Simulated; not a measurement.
## Run report: AlAs3, geometry relaxation

The run: geometry relaxation of AlAs3 (P6₃/mmc, 8 atoms in the cell). Method and program: DFT, PBE, plane waves, PAW.

The structure was made by swapping elements on the sites of another compound; it need not be a known phase.

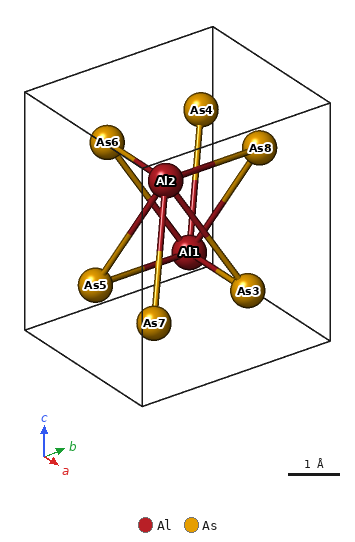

Fig. 1: The starting structure (ball-and-stick view of the cell of the calculation, seen slightly off an axis; atoms are numbered from 1 in the order of the input).

## The input
```yaml
crystal:
  lattice:
    - [6.0911035892, 0.0, 0.0]
    - [-3.0455517946, 5.2750504453, 0.0]
    - [0.0, 0.0, 4.8890504408]
  atoms:
    - { symbol: Al, position: [0.3333333333, 0.6666666667, 0.25] }
    - { symbol: Al, position: [0.6666666667, 0.3333333333, 0.75] }
    - { symbol: As, position: [0.833, 0.666, 0.25] }
    - { symbol: As, position: [0.167, 0.833, 0.75] }
    - { symbol: As, position: [0.334, 0.167, 0.25] }
    - { symbol: As, position: [0.167, 0.334, 0.75] }
    - { symbol: As, position: [0.833, 0.167, 0.25] }
    - { symbol: As, position: [0.666, 0.833, 0.75] }
basis:
  ecutwfc: 420
kpoints:
  mp_grid: { grid: [6, 6, 8] }
hamiltonian:
  xc: pbe
scf:
  occupations: { method: gaussian, width: 0.1 }
  max_iter: 60
output:
  forces: true
  Eigenvalues: true
  stress: true
relax:
  adjacent_minimum: "off"
  f_tol: 0.01
  max_steps: 80
  cell: { stress_tol: 0.05 }
```

Command:
```bash
dft run input.yaml --threads 1 --pin off --max-ram 2560MiB --backend cpu --events-out ev --progress --plain --runs-dir out
```

## Output
```
Error: YAML parse error: error: line 26 column 3: unknown field `Eigenvalues`, expected one of write_density, write_potential, write_potential_components, volumetric_format, write_bands, fatbands, populations, hubbard, elf, band_densities, bader, dos, optics, efg, charged_corrections, wannier, polarization, topological_invariants, transmission, current_voltage, crpa, pair_interaction, rpa_energy, embedding, core_levels, xc_energy_on_converged_density, boltztrap, local_orbitals, orbitals, eigenstates, states_by_energy, atomic_orbital_hamiltonian, active_space, given_orbital_levels, support_matrices, forces, stress, cutoff_correction, eigenvalues, band_residual_tolerance, publish_guard_bands
  --> <input>:26:3
   |
24 | output:
25 |   forces: true
26 |   Eigenvalues: true
   |   ^ unknown field `Eigenvalues`, expected one of write_density, write_potential, write_potential_components, volumetric_format, write_bands, fatbands, populations, hubbard, elf, band_densities, bader, dos, optics, efg, charged_corrections, wannier, polarization, topological_invariants, transmission, current_voltage, crpa, pair_interaction, rpa_energy, embedding, core_levels, xc_energy_on_converged_density, boltztrap, local_orbitals, orbitals, eigenstates, states_by_energy, atomic_orbital_hamiltonian, active_space, given_orbital_levels, support_matrices, forces, stress, cutoff_correction, eigenvalues, band_residual_tolerance, publish_guard_bands
27 |   stress: true
28 | relax:
   |
```

## Outcome

- outcome: refused by the program
- space group (tolerance 0.01 Å): P6₃/mmc (194)
- hardware: 1 thread of Intel Xeon (Granite Rapids), 176 GiB of memory available, shared host

## What went wrong

This input holds a deliberate fault: a misspelt key (`output.eigenvalues`). The program refused the input: “YAML parse error: error: line 26 column 3: unknown field `Eigenvalues`, expected one of write_density, write_potential, write_potential_components, volumetric_format, write_bands, fatbands, populations, hubbard, elf, band_densities, bader, dos, optics, efg, charged_corrections, wannier, polarization, …”

Cost: the run behind this (8 atoms in its input) lasted 0.03 s of wall time on one thread of Intel Xeon 6975P-C (Granite Rapids). The machine was shared, and the program was a development build.
